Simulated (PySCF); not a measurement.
C6H14OSi2

The calculation's input:

```
{"job": {"kind": "nmr", "xc": "PBE0", "basis": "pcSseg-1"}, "charge": 0, "multiplicity": 1}
C     -2.145336     0.695293     1.210924
C     -1.631991     0.319546     0.044350
C     -2.060431     0.960701    -1.244466
C     -0.631819    -0.750955    -0.101222
Si    -0.794430    -2.464830     0.719058
C      0.389370    -1.029058     1.015752
O      1.708607    -1.167104     0.593673
Si     2.813687    -0.015285     0.287890
C      2.232838     1.290367    -0.967623
H     -1.859104     0.233985     2.140108
H     -2.871253     1.487082     1.278056
H     -2.449465     0.204330    -1.925554
H     -2.831048     1.708078    -1.074311
H     -1.211028     1.440117    -1.731104
H     -0.161483    -0.760434    -1.079499
H     -0.292601    -3.603892    -0.023460
H     -1.899769    -2.641973     1.641347
H      0.301604    -0.388618     1.889363
H      3.177826     0.687525     1.526404
H      3.876099    -0.868826    -0.228778
H      1.963040     0.838065    -1.919189
H      1.361553     1.831229    -0.603263
H      3.010382     2.021644    -1.165441
```

Launched as:

```sh
OMP_NUM_THREADS=1 python probes_run.py task.json out
```

Geometry: GFN2-xTB.

All numbers below come from PBE0/pcSseg-1, SCF density, gas phase, non-relativistic in PySCF 2.14.0.

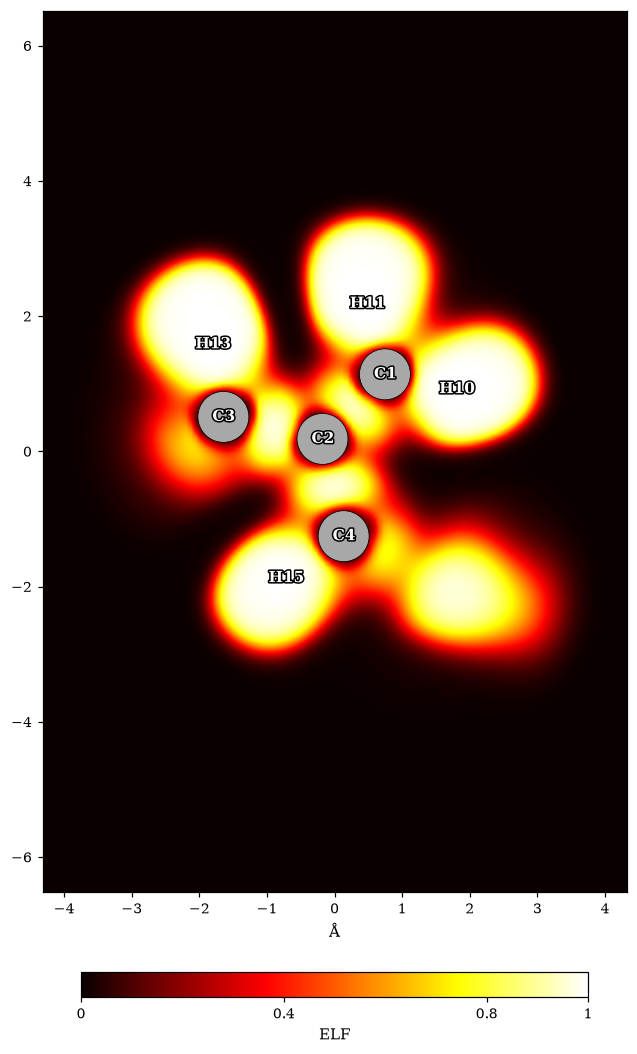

Figure 1. ELF on the plane of atoms C2, C1 and H10. Grey discs cover the atomic cores.

> Read the bonding off the picture.

- Atoms in the plane: C and H.
- C–C (1.33 Å): the ELF peaks at about 0.95 between the atoms; a multiple bond.
- C–H (1.08 Å): the ELF climbs to about 1 towards the hydrogen, as it does in any bond to H: an ordinary covalent bond to hydrogen.
- C–C (1.47 Å): the ELF peaks at about 0.95 between the atoms (a covalent bond).

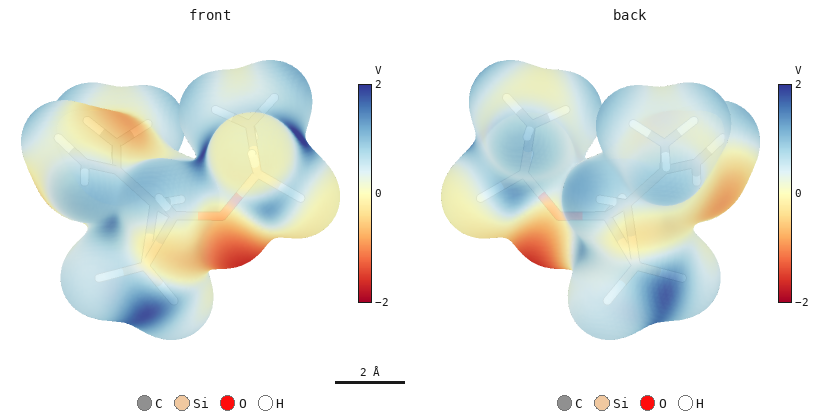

Figure 2. The molecular electrostatic potential painted on the density surface at 0.004 e/bohr³, seen from the front and from behind; the colour scale runs from red (negative) to blue (positive).

> Describe the electrostatic potential map.

The most negative region (about −1.5 V, or −35 kcal/mol for a unit charge) lies over O7, the most positive (about +1.9 V, or +44 kcal/mol for a unit charge) over Si5 and Si8. O7 is a likely acceptor of a hydrogen bond.

> What dipole moment does the calculation give?

Its dipole moment is 1.08 D.

Run time: the PBE0/pcSseg-1 NMR shielding run behind this (23 atoms in its input) took 3.1 min (wall time) on one thread of Intel Xeon at 2.5 GHz, with a peak memory of 1.1 GiB. The host was shared with other jobs, which can slow a run.
